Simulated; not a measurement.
# Te: one candidate structure, part 2 of 3

Aim: relax Te from this start, black phosphorus type (Cmce, No. 64), and see where it ends.

DFT r2SCAN, scalar-relativistic, plane waves, PAW.

## Step 3: Coarse relaxation

File input.yaml:

```yaml
crystal:
  lattice:
    - [2.025521592, -6.425370609, 0.0]
    - [2.025521592, 6.425370609, 0.0]
    - [0.0, 0.0, 5.3605949081]
  atoms:
    - { symbol: Te, position: [0.098, 0.902, 0.91] }
    - { symbol: Te, position: [0.598, 0.402, 0.59] }
    - { symbol: Te, position: [0.902, 0.098, 0.09] }
    - { symbol: Te, position: [0.402, 0.598, 0.41] }
basis:
  ecutwfc: 500
kpoints:
  mp_grid: { grid: [4, 4, 4] }
hamiltonian:
  xc: r2scan
scf:
  occupations: { method: gaussian, width: 0.1 }
  lower_state_search: "off"
output:
  forces: true
  stress: true
  eigenvalues: true
relax:
  adjacent_minimum: "off"
  f_tol: 0.04
  max_steps: 70
  cell: { stress_tol: 0.4 }
```

What it wrote:

```text
Warning: RAYON_NUM_THREADS=1 ignored (pool sized by the plan → 1); use --threads N
Engine: dft, x86_64-unknown-linux-gnu
Pseudopotentials: kind: paw
Pseudopotential: Te, paw, valence charge 16, recommended cutoff 500 eV (meta_gga), Te.paw
Functional definition: r2SCAN
  parameter k0 = 0.174
  parameter k1 = 0.065
  parameter a1 = 4.9479
  exchange = r2scan_x(k0 = k0, k1 = k1, a1 = a1)
  correlation = r2scan_c
Crystal: 4 atoms, lattice volume = 139.533 Å³
Basis set: ecut = 500 eV, 3575 PW (Γ), exchange–correlation on 200×200×160 points (64 copies of the dense FFT grid, shifted against one another)
Bands: 39, of which v1, the nominal top of the filled ones, is band 32 counted from 1 (31 counted from 0)
Symmetry: 8 space group operations
Space group: Cmce (ITA 64), of the structure as read, at distance tolerance 5.2e-5 Å
k-points: 21 of 64
Non-local potential: Te, projectors of the file, l = 0: 2, l = 1: 2, l = 2: 2, l = 3: 2
PAW form: soft (Blöchl's): semilocal exchange-correlation on the pseudo side does not see the compensation charge
PAW frozen core: Te, regenerated for the run's functional (the file was generated under x = pbe(κ = 0.804, μ = 0.2195149727645171), c = pbe(β = 0.06672455060314922))
PAW one-centre angular grid: Te, 590 points (default); XC on 160 Gauss nodes
Initial density: superposition of atomic densities (neutral atoms: chi_scale 0, normalization atom), corrected by the library's trained network
Initial wavefunctions: pseudopotential atomic-orbital guess
Functional: x = r2scan, c = r2scan; τ floored in thin density (d = 2e-4 eV/Å³)
SCF iter   1: F=-27975.165462 eV  HF=-27975.142919 eV  |F-HF|=2.25e-2  |Δ(HF+E_count)|=         —  Δρ=3.07e-3  dr2=2.34e-2  dr2_τ=8.30e-3  ethr=1.77e-3  ⟨swp⟩=8.5  Hψ=3837  notcnv=0  defer=1
preconditioner: auto → LDOS  [insulator: Δε(μ)=0.181 eV  Ē_g=9.730 eV  σ=0.100 eV  W_gap=0.50  n_scr=32 (ndim 8)  ℏωp=15.3 eV  f_vac=0.065  D(μ)=2.88/eV (n_scr^D=12)  ε∞_Penn≈3.5  β→1.0]
SCF iter   2: F=-27975.171577 eV  HF=-27975.175818 eV  |F-HF|=4.24e-3  |Δ(HF+E_count)|=   3.29e-2  Δρ=1.60e-3  dr2=6.94e-3  dr2_τ=1.35e-4  ethr=3.65e-5  ⟨swp⟩=3.0  Hψ=2073  notcnv=0  defer=35
SCF iter   3: F=-27975.173871 eV  HF=-27975.175977 eV  |F-HF|=2.11e-3  |Δ(HF+E_count)|=   1.59e-4  Δρ=9.07e-4  dr2=2.58e-3  dr2_τ=4.77e-5  ethr=1.08e-5  ⟨swp⟩=2.0  Hψ=1552  notcnv=0  defer=35
SCF iter   4: F=-27975.175265 eV  HF=-27975.175520 eV  |F-HF|=2.55e-4  |Δ(HF+E_count)|=   4.57e-4  Δρ=2.83e-4  dr2=3.55e-4  dr2_τ=9.16e-7  ethr=4.03e-6  ⟨swp⟩=3.0  Hψ=1560  notcnv=0  defer=35
SCF iter   5: F=-27975.175457 eV  HF=-27975.175479 eV  |F-HF|=2.14e-5  |Δ(HF+E_count)|=   4.11e-5  Δρ=9.16e-5  dr2=3.20e-5  dr2_τ=1.27e-7  ethr=5.54e-7  ⟨swp⟩=2.4  Hψ=1265  notcnv=0  defer=35
SCF iter   6: F=-27975.175479 eV  HF=-27975.175480 eV  |F-HF|=6.86e-7  |Δ(HF+E_count)|=   1.50e-6  Δρ=2.24e-5  dr2=1.32e-6  dr2_τ=2.57e-8  ethr=5.00e-8  ⟨swp⟩=3.0  Hψ=1611  notcnv=0  defer=35
SCF iter   7: F=-27975.175480 eV  HF=-27975.175480 eV  |F-HF|=1.34e-8  |Δ(HF+E_count)|=   7.24e-9  Δρ=6.02e-6  dr2=5.23e-8  dr2_τ=2.83e-9  ethr=1.56e-10  ⟨swp⟩=10.1  Hψ=4488  notcnv=0
SCF 1 converged in 7 iterations: F = -27975.175480 eV  dr2 = 5.23e-8
relax step   1: F+E_penalty+E_count = -27975.17548010 eV  Δ(F+E_penalty+E_count) = +0.000e0 eV  max|allowed force component| = 2.947e0 eV/Å  Δτ_max = 0.0000 Å  P = +15.289 GPa  Ω = 139.533 Å³  (7 SCF iters, dr2 threshold 1.00e-7 eV, accepted)
Crystal: 4 atoms, lattice volume = 151.241 Å³
Basis set: ecut = 500 eV, 3839 PW (Γ), exchange–correlation on 200×200×160 points (64 copies of the dense FFT grid, shifted against one another)
Initial density: handed on by an earlier stage of this run
Initial wavefunctions: those handed on with the density
iter 1 solved again at ethr=2.15e-4 eV; its pass at ethr=3.10e-3 eV (dr2=1.38e-1 eV) is discarded
SCF iter   1: F=-27977.093763 eV  HF=-27975.442078 eV  |F-HF|=1.65e0  |Δ(HF+E_count)|=         —  Δρ=8.13e-3  dr2=1.39e-1  dr2_τ=1.43e0  ethr=2.15e-4  ⟨swp⟩=1.5  Hψ=4826  notcnv=0
preconditioner: auto → LDOS  [metal: Δε(μ)=0.053 eV  Ē_g=8.903 eV  σ=0.100 eV  W_gap=0.28  n_scr=32 (ndim 8)  ℏωp=14.8 eV  f_vac=0.017  D(μ)=3.11/eV (n_scr^D=14)  β→1.0]
SCF iter   2: F=-27977.158472 eV  HF=-27977.316077 eV  |F-HF|=1.58e-1  |Δ(HF+E_count)|=    1.87e0  Δρ=7.84e-3  dr2=2.13e-1  dr2_τ=1.32e-3  ethr=2.15e-4  ⟨swp⟩=3.7  Hψ=2103  notcnv=0
preconditioner: auto → Kerker (q_TF=auto, 2.364 Å⁻¹)  [metal: Δε(μ)=0.035 eV  Ē_g=9.061 eV  σ=0.100 eV  W_gap=0.19  n_scr=32 (ndim 8)  ℏωp=14.8 eV  f_vac=0.004  D(μ)=2.56/eV (n_scr^D=12)  β→0.5]
SCF iter   3: F=-27977.238883 eV  HF=-27977.273962 eV  |F-HF|=3.51e-2  |Δ(HF+E_count)|=   4.21e-2  Δρ=4.12e-3  dr2=5.34e-2  dr2_τ=1.78e-4  ethr=2.15e-4  ⟨swp⟩=2.2  Hψ=1238  notcnv=0  defer=4
SCF iter   4: F=-27977.264278 eV  HF=-27977.263991 eV  |F-HF|=2.87e-4  |Δ(HF+E_count)|=   9.97e-3  Δρ=2.08e-3  dr2=7.84e-3  dr2_τ=5.98e-5  ethr=8.34e-5  ⟨swp⟩=3.0  Hψ=1741  notcnv=0  defer=4
SCF iter   5: F=-27977.262162 eV  HF=-27977.266850 eV  |F-HF|=4.69e-3  |Δ(HF+E_count)|=   2.86e-3  Δρ=1.69e-3  dr2=8.29e-3  dr2_τ=2.89e-5  ethr=1.23e-5  ⟨swp⟩=3.0  Hψ=1561  notcnv=0  defer=4
SCF iter   6: F=-27977.265382 eV  HF=-27977.265357 eV  |F-HF|=2.43e-5  |Δ(HF+E_count)|=   1.49e-3  Δρ=2.56e-4  dr2=1.48e-4  dr2_τ=9.91e-7  ethr=1.23e-5  ⟨swp⟩=3.0  Hψ=1462  notcnv=0  defer=4
SCF iter   7: F=-27977.265368 eV  HF=-27977.265428 eV  |F-HF|=5.93e-5  |Δ(HF+E_count)|=   7.05e-5  Δρ=1.33e-4  dr2=8.02e-5  dr2_τ=2.75e-7  ethr=2.32e-7  ⟨swp⟩=2.9  Hψ=1757  notcnv=0  defer=5
SCF iter   8: F=-27977.265406 eV  HF=-27977.265413 eV  |F-HF|=6.87e-6  |Δ(HF+E_count)|=   1.51e-5  Δρ=4.33e-5  dr2=9.89e-6  dr2_τ=1.28e-8  ethr=1.25e-7  ⟨swp⟩=2.0  Hψ=952  notcnv=0  defer=5
SCF iter   9: F=-27977.265409 eV  HF=-27977.265412 eV  |F-HF|=2.94e-6  |Δ(HF+E_count)|=   8.55e-7  Δρ=3.14e-5  dr2=4.04e-6  dr2_τ=1.16e-8  ethr=1.55e-8  ⟨swp⟩=1.8  Hψ=877  notcnv=0  defer=5
SCF iter  10: F=-27977.265411 eV  HF=-27977.265411 eV  |F-HF|=6.84e-9  |Δ(HF+E_count)|=   7.72e-7  Δρ=3.08e-6  dr2=2.50e-8  dr2_τ=2.11e-10  ethr=6.25e-10  ⟨swp⟩=6.2  Hψ=3954  notcnv=0
SCF 2 converged in 10 iterations: F = -27977.265411 eV  dr2 = 2.50e-8
relax step   2: F+E_penalty+E_count = -27977.26541095 eV  Δ(F+E_penalty+E_count) = -2.090e0 eV  max|allowed force component| = 8.582e-1 eV/Å  Δτ_max = 0.1950 Å  P = +1.534 GPa  Ω = 151.241 Å³  energy of the carried Pulay correction = -1.372e-3 eV  (10 SCF iters, dr2 threshold 4.00e-7 eV, accepted)
Crystal: 4 atoms, lattice volume = 139.410 Å³
Basis set: ecut = 500 eV, 3521 PW (Γ), exchange–correlation on 200×200×160 points (64 copies of the dense FFT grid, shifted against one another)
iter 1 solved again at ethr=1.53e-4 eV; its pass at ethr=3.10e-3 eV (dr2=9.80e-2 eV) is discarded
SCF iter   1: F=-27977.878424 eV  HF=-27977.635931 eV  |F-HF|=2.42e-1  |Δ(HF+E_count)|=         —  Δρ=8.35e-3  dr2=1.01e-1  dr2_τ=1.26e0  ethr=1.53e-4  ⟨swp⟩=1.8  Hψ=4575  notcnv=0
preconditioner: auto → Resta (q_TF=auto, 2.396 Å⁻¹)  ε∞=4.0  [insulator: Δε(μ)=0.212 eV  Ē_g=8.962 eV  σ=0.100 eV  W_gap=0.87  n_scr=32 (ndim 8)  ℏωp=15.4 eV  f_vac=0.006  D(μ)=0.55/eV (n_scr^D=0)  ε∞_Penn≈4.0]
SCF iter   2: F=-27977.978795 eV  HF=-27977.988029 eV  |F-HF|=9.23e-3  |Δ(HF+E_count)|=   3.52e-1  Δρ=3.62e-3  dr2=2.37e-2  dr2_τ=2.93e-4  ethr=1.53e-4  ⟨swp⟩=4.0  Hψ=2273  notcnv=0
SCF iter   3: F=-27977.988303 eV  HF=-27977.987522 eV  |F-HF|=7.80e-4  |Δ(HF+E_count)|=   5.06e-4  Δρ=1.74e-3  dr2=3.78e-3  dr2_τ=7.57e-5  ethr=3.71e-5  ⟨swp⟩=3.0  Hψ=1594  notcnv=0  defer=1
SCF iter   4: F=-27977.989031 eV  HF=-27977.988970 eV  |F-HF|=6.14e-5  |Δ(HF+E_count)|=   1.45e-3  Δρ=7.40e-4  dr2=8.26e-4  dr2_τ=8.12e-6  ethr=5.90e-6  ⟨swp⟩=2.0  Hψ=1038  notcnv=0  defer=1
SCF iter   5: F=-27977.989238 eV  HF=-27977.989236 eV  |F-HF|=1.42e-6  |Δ(HF+E_count)|=   2.67e-4  Δρ=2.30e-4  dr2=1.10e-4  dr2_τ=5.88e-7  ethr=1.29e-6  ⟨swp⟩=3.0  Hψ=1657  notcnv=0  defer=1
SCF iter   6: F=-27977.989256 eV  HF=-27977.989265 eV  |F-HF|=8.71e-6  |Δ(HF+E_count)|=   2.89e-5  Δρ=1.03e-4  dr2=2.31e-5  dr2_τ=1.64e-7  ethr=1.72e-7  ⟨swp⟩=2.0  Hψ=1029  notcnv=0  defer=1
SCF iter   7: F=-27977.989262 eV  HF=-27977.989264 eV  |F-HF|=1.93e-6  |Δ(HF+E_count)|=   9.44e-7  Δρ=4.97e-5  dr2=5.44e-6  dr2_τ=2.47e-8  ethr=3.62e-8  ⟨swp⟩=2.4  Hψ=1054  notcnv=0  defer=1
SCF iter   8: F=-27977.989264 eV  HF=-27977.989264 eV  |F-HF|=4.56e-7  |Δ(HF+E_count)|=   7.03e-8  Δρ=1.96e-5  dr2=9.75e-7  dr2_τ=5.22e-9  ethr=8.49e-9  ⟨swp⟩=1.9  Hψ=921  notcnv=0  defer=1
SCF iter   9: F=-27977.989264 eV  HF=-27977.989264 eV  |F-HF|=7.18e-9  |Δ(HF+E_count)|=   5.65e-8  Δρ=3.63e-6  dr2=2.57e-8  dr2_τ=1.40e-10  ethr=6.25e-10  ⟨swp⟩=7.3  Hψ=3343  notcnv=0
SCF 3 converged in 9 iterations: F = -27977.989264 eV  dr2 = 2.57e-8
relax step   3: F+E_penalty+E_count = -27977.98926410 eV  Δ(F+E_penalty+E_count) = -7.239e-1 eV  max|allowed force component| = 5.734e-1 eV/Å  Δτ_max = 0.1977 Å  P = -1.369 GPa  Ω = 139.410 Å³  energy of the carried Pulay correction = +1.505e-5 eV  (9 SCF iters, dr2 threshold 4.00e-7 eV, accepted)
[... from here on, the SCF cycles and remarks between the steps are left out ...]
relax step   4: F+E_penalty+E_count = -27978.28174049 eV  Δ(F+E_penalty+E_count) = -2.925e-1 eV  max|allowed force component| = 2.364e-1 eV/Å  Δτ_max = 0.1849 Å  P = -0.250 GPa  Ω = 126.569 Å³  energy of the carried Pulay correction = +1.660e-3 eV  (8 SCF iters, dr2 threshold 4.00e-7 eV, accepted)
relax step   5: F+E_penalty+E_count = -27978.35443895 eV  Δ(F+E_penalty+E_count) = -7.270e-2 eV  max|allowed force component| = 3.124e-1 eV/Å  Δτ_max = 0.0095 Å  P = -0.159 GPa  Ω = 126.444 Å³  energy of the carried Pulay correction = +1.677e-3 eV  (6 SCF iters, dr2 threshold 4.00e-7 eV, accepted)
relax step   6: F+E_penalty+E_count = -27978.46925511 eV  Δ(F+E_penalty+E_count) = -1.148e-1 eV  max|allowed force component| = 3.520e-1 eV/Å  Δτ_max = 0.0385 Å  P = +0.793 GPa  Ω = 124.173 Å³  energy of the carried Pulay correction = +1.984e-3 eV  (6 SCF iters, dr2 threshold 4.00e-7 eV, accepted)
relax step   7: F+E_penalty+E_count = -27978.60496812 eV  Δ(F+E_penalty+E_count) = -1.357e-1 eV  max|allowed force component| = 1.582e-1 eV/Å  Δτ_max = 0.0712 Å  P = +0.696 GPa  Ω = 125.327 Å³  energy of the carried Pulay correction = +1.827e-3 eV  (7 SCF iters, dr2 threshold 4.00e-7 eV, accepted)
relax step   8: F+E_penalty+E_count = -27978.63357811 eV  Δ(F+E_penalty+E_count) = -2.861e-2 eV  max|allowed force component| = 1.297e-1 eV/Å  Δτ_max = 0.0216 Å  P = -0.127 GPa  Ω = 126.802 Å³  energy of the carried Pulay correction = +1.629e-3 eV  (6 SCF iters, dr2 threshold 4.00e-7 eV, accepted)
relax step   9: F+E_penalty+E_count = -27978.68990751 eV  Δ(F+E_penalty+E_count) = -5.633e-2 eV  max|allowed force component| = 1.911e-1 eV/Å  Δτ_max = 0.0688 Å  P = -0.745 GPa  Ω = 129.188 Å³  energy of the carried Pulay correction = +1.312e-3 eV  (6 SCF iters, dr2 threshold 4.00e-7 eV, accepted)
relax step  10: F+E_penalty+E_count = -27978.69667123 eV  Δ(F+E_penalty+E_count) = -6.764e-3 eV  max|allowed force component| = 1.399e-1 eV/Å  Δτ_max = 0.0318 Å  P = -0.340 GPa  Ω = 129.130 Å³  energy of the carried Pulay correction = +1.319e-3 eV  (6 SCF iters, dr2 threshold 4.00e-7 eV, accepted)
relax step  11: F+E_penalty+E_count = -27978.68700834 eV  Δ(F+E_penalty+E_count) = +9.663e-3 eV  max|allowed force component| = 2.315e-1 eV/Å  Δτ_max = 0.0336 Å  P = +0.046 GPa  Ω = 127.505 Å³  energy of the carried Pulay correction = +1.535e-3 eV  (6 SCF iters, dr2 threshold 4.00e-7 eV, rejected (line search))
relax step  12: F+E_penalty+E_count = -27978.70703719 eV  Δ(F+E_penalty+E_count) = -1.037e-2 eV  max|allowed force component| = 1.441e-2 eV/Å  Δτ_max = 0.0157 Å  P = -0.194 GPa  Ω = 128.065 Å³  energy of the carried Pulay correction = +1.460e-3 eV  (7 SCF iters, accepted)
Basis set: ecut = 500 eV, 3279 PW (Γ), exchange–correlation on 200×200×144 points (64 copies of the dense FFT grid, shifted against one another)
Initial wavefunctions: pseudopotential atomic-orbital guess (no wavefunctions were taken with the density)
iter 1 solved again at ethr=2.36e-7 eV; its pass at ethr=3.10e-3 eV (dr2=1.51e-4 eV) is discarded
SCF iter   1: F=-27978.707224 eV  HF=-27978.706876 eV  |F-HF|=3.48e-4  |Δ(HF+E_count)|=         —  Δρ=1.68e-4  dr2=1.39e-6  dr2_τ=7.38e-6  ethr=2.36e-7  ⟨swp⟩=3.1  Hψ=5535  notcnv=0
preconditioner: auto → Resta (q_TF=auto, 2.430 Å⁻¹)  ε∞=4.0  [insulator: Δε(μ)=0.187 eV  Ē_g=9.231 eV  σ=0.100 eV  W_gap=0.73  n_scr=30 (ndim 8)  ℏωp=16.1 eV  f_vac=0.005  D(μ)=0.70/eV (n_scr^D=0)  ε∞_Penn≈4.0]
SCF iter   2: F=-27978.707251 eV  HF=-27978.707179 eV  |F-HF|=7.21e-5  |Δ(HF+E_count)|=   3.03e-4  Δρ=8.52e-5  dr2=3.73e-7  dr2_τ=2.45e-6  ethr=2.17e-9  ⟨swp⟩=2.3  Hψ=1261  notcnv=0
SCF iter   3: F=-27978.707251 eV  HF=-27978.707251 eV  |F-HF|=2.96e-8  |Δ(HF+E_count)|=   7.27e-5  Δρ=3.01e-6  dr2=3.48e-9  dr2_τ=1.17e-9  ethr=5.83e-10  ⟨swp⟩=2.0  Hψ=1272  notcnv=0
SCF iter   4: F=-27978.707251 eV  HF=-27978.707251 eV  |F-HF|=4.16e-9  |Δ(HF+E_count)|=   2.74e-8  Δρ=1.00e-6  dr2=3.79e-10  dr2_τ=2.32e-10  ethr=4.00e-12  ⟨swp⟩=7.7  Hψ=3688  notcnv=0
SCF 13 converged in 4 iterations: F = -27978.707251 eV  dr2 = 3.79e-10
relax step  13: F+E_penalty+E_count = -27978.70725144 eV  Δ(F+E_penalty+E_count) = -2.143e-4 eV  max|allowed force component| = 1.442e-2 eV/Å  Δτ_max = 0.0000 Å  P = -0.197 GPa  Ω = 128.065 Å³  stress off target by 3.85e-1 GPa  SCF on the basis re-selected at this cell (its energy is not comparable with the rows above)  (4 SCF iters)
basis re-selected at this cell: Δ(F+E_penalty+E_count) = -2.143e-4 eV, ΔP = -0.004 GPa vs the last step (what re-selecting the basis moved, of the pressure what is left beyond the Pulay correction that the steps carried, after the strain that the cell walked since its last selection, with what the two solves' SCF thresholds leave and, on support functions, any second-order correction that the steps lacked; it is no measure of the basis error at this ecutwfc). The dense FFT grid was sized anew with the basis: this SCF ran on 50×50×36 points, the steps before it on 50×50×40, so part of this shift can come from that change (see relax.cell in the input reference). This SCF's stress stands 3.85e-1 GPa from its target on what of the cell is left free (relax.cell.stress_tol is 4.00e-1 GPa) and its largest allowed force component is 1.44e-2 eV/Å (relax.f_tol is 4.00e-2 eV/Å): within both
SCF converged after 4 iterations
Free energy (F): -27978.707251 eV
Harris-Foulkes:  -27978.707251 eV  (|F-HF|=4.16e-9)
Internal energy: -27978.703756 eV  (E = F + TS)
E sigma→0 (E₀):  -27978.705504 eV
Entropy (-TS):   -0.003495 eV (-0.874 meV/atom)
Fermi energy:    9.641600 eV
--- Per-component energies (eV) ---
  E_band       = -1063.856046
  E_kinetic    = 718.078587
  E_local      = -4748.471703  (includes V_loc(G=0)·N_el)
  E_nonlocal   = -1242.617865
  E_hartree    = 3094.678695
  E_xc         = -458.912812
  E_vxc        = -444.720024  (∫ρ·V_xc dr)
  E_paw        = -18744.153145  (= ΣΔE_a)
  E_vpaw       = -1562.898004  (= ΣTr[D̂ρ^β])
  E_aug_tail   = -0.000154  (compensation charges beyond the density's cutoff)
  E_vtau       = 27.416380  (kinetic-family band-sum trace: ∫τ·v_τ [+ j·A + Jᵃ·Aᵃ] dr)
  E_ewald      = -6598.444781
  E_core_change = 1.139422  (= ΣΔE_core)
  E_smearing   = -0.003495  (= −TS)
  E_closure    = 0.000000  (closes the sum)
  Σ components = -27978.707251   (vs F -27978.707251, Δ=0.00e0)
--- Forces (eV/Å), atoms counted from 1 ---
  atom   1  Te     0.00000000    -0.01441726    -0.00076924
  atom   2  Te     0.00000000    -0.01441726     0.00076924
  atom   3  Te     0.00000000     0.01441726     0.00076924
  atom   4  Te     0.00000000     0.01441726    -0.00076924
  max |Σ_I F_I| component: 1.73e-18 eV/Å
--- Stress (GPa, compression-positive) ---
       -0.120085       0.000000       0.000000
        0.000000      -0.086374       0.000000
        0.000000       0.000000      -0.384875
  P = ⅓ Tr σ = -0.1971 GPa (-1.971 kbar)
--- Band table (eV; the first three rows and the last of 21) ---
  k-point 0: bands = ["-28.8266", "-28.7929", "-28.7925", "-28.7921", "-28.7908", "-28.7728", "-28.7720", "-28.7694", "-28.7613", "-28.7598", "-28.7597", "-28.7565", "-28.7559", "-28.7552", "-28.7401", "-28.7248", "-28.7212", "-28.7191", "-28.6890", "-28.6878", "-4.7756", "-2.8244", "-0.8373", "0.7845", "3.3776", "4.5867", "5.4440", "5.9002", "6.2267", "7.2698", "10.6478", "11.0689", "11.2579", "11.3961", "11.5993", "11.8125", "12.4223", "14.1389", "14.3936"]
  k-point 1: bands = ["-28.8213", "-28.7967", "-28.7899", "-28.7776", "-28.7759", "-28.7751", "-28.7704", "-28.7674", "-28.7589", "-28.7574", "-28.7563", "-28.7548", "-28.7548", "-28.7536", "-28.7424", "-28.7299", "-28.7257", "-28.7239", "-28.7044", "-28.7031", "-4.3896", "-2.4540", "-1.7639", "-0.0107", "3.7584", "5.3558", "5.9366", "6.3971", "6.6566", "6.8532", "9.5035", "9.7905", "10.0025", "10.1159", "11.2681", "11.6813", "13.4617", "15.2005", "15.4147"]
  k-point 2: bands = ["-28.8087", "-28.8087", "-28.7826", "-28.7826", "-28.7647", "-28.7647", "-28.7624", "-28.7624", "-28.7482", "-28.7482", "-28.7480", "-28.7480", "-28.7423", "-28.7423", "-28.7412", "-28.7412", "-28.7397", "-28.7397", "-28.7319", "-28.7319", "-3.2909", "-3.2909", "-1.4111", "-1.4111", "4.7965", "4.7965", "7.3654", "7.3654", "7.6322", "7.6322", "7.8392", "7.8392", "8.3008", "8.3008", "11.5948", "11.5948", "16.4152", "16.4152", "16.9758"]
  k-point 20: bands = ["-28.8078", "-28.8078", "-28.7819", "-28.7819", "-28.7674", "-28.7674", "-28.7632", "-28.7632", "-28.7496", "-28.7496", "-28.7452", "-28.7452", "-28.7424", "-28.7424", "-28.7415", "-28.7415", "-28.7394", "-28.7394", "-28.7313", "-28.7313", "-2.9571", "-2.9571", "-2.0308", "-2.0308", "6.5580", "6.5580", "6.8905", "6.8905", "7.3124", "7.3124", "8.4805", "8.4805", "8.5486", "8.5486", "9.0927", "9.0927", "15.8329", "15.8329", "16.2520"]
--- Relaxed structure (12 steps of the walk, 11 accepted, 1 SCFs on fresh bases) ---
  F+E_penalty+E_count = -27978.70725144 eV   max|allowed force component| = 1.442e-2 eV/Å   (the final SCF, on the basis selected at the relaxed cell)
  cell:  # Å, volume = 128.0645 Å³
    - [2.212509610558863, -6.288080686980223, 0.0]
    - [2.212509610558863, 6.288080686980223, 0.0]
    - [0.0, 0.0, 4.602519048784095]
  atoms:
    - { symbol: Te, position: [0.11909856218173837, 0.8809014378182616, 1.0000166823724033] }
    - { symbol: Te, position: [0.6190985621817383, 0.3809014378182617, 0.4999833176275965] }
    - { symbol: Te, position: [0.8809014378182616, 0.11909856218173837, -1.668237240344915e-5] }
    - { symbol: Te, position: [0.38090143781826163, 0.6190985621817383, 0.5000166823724032] }
```

It took 4.5 min on 1 thread of an x86-64 CPU, shared host; peak memory 0.96 GiB.

Relaxation path:

| step | E - E(step 1) (eV/cell) | largest force component (eV/Å) | pressure (GPa) | volume (Å³) |
| --- | --- | --- | --- | --- |
| 1 | 0.0000 | 2.9468 | 15.29 | 139.53 |
| 2 | -2.0899 | 0.8582 | 1.53 | 151.24 |
| 3 | -2.8138 | 0.5734 | -1.37 | 139.41 |
| 4 | -3.1063 | 0.2364 | -0.25 | 126.57 |
| 5 | -3.1790 | 0.3124 | -0.16 | 126.44 |
| 6 | -3.2938 | 0.3520 | 0.79 | 124.17 |
| 7 | -3.4295 | 0.1582 | 0.70 | 125.33 |
| 8 | -3.4581 | 0.1297 | -0.13 | 126.80 |
| 9 | -3.5144 | 0.1911 | -0.75 | 129.19 |
| 10 | -3.5212 | 0.1399 | -0.34 | 129.13 |
| 11 | -3.5115 | 0.2315 | 0.05 | 127.51 |
| 12 | -3.5316 | 0.0144 | -0.19 | 128.06 |
| 13 | -3.5318 | 0.0144 | -0.20 | 128.06 |

Step 1 is the start. Step 13 repeats the geometry before it on a plane-wave basis chosen anew for that cell, so its energy need not be comparable with the rows above. The walk judges its steps with a correction for the finite basis (Pulay term) that this column leaves out, so accepted steps can climb here and lower ones be refused.

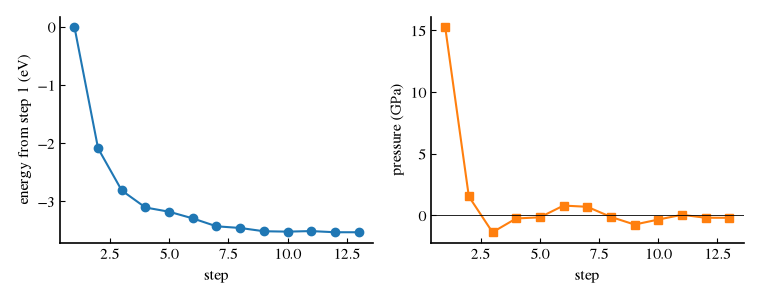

Energy and pressure along the relaxation.

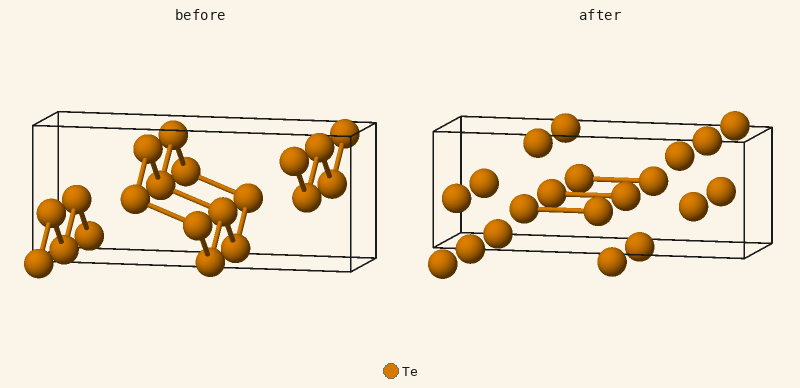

Before and after, at one scale.

Lengths and angles in the start's conventional setting:

|  | before | after | change |
| --- | --- | --- | --- |
| a (Å) | 4.051 | 4.425 | +9.2 % |
| b (Å) | 12.851 | 12.576 | -2.1 % |
| c (Å) | 5.361 | 4.603 | -14.1 % |
| volume (Å³/atom) | 34.88 | 32.02 | -8.2 % |
| shortest distance (Å) | 2.654 | 2.996 | +12.9 % |
| space group (0.01 Å) | Cmce | Fmmm | changed |

[end of part 2 of 3]
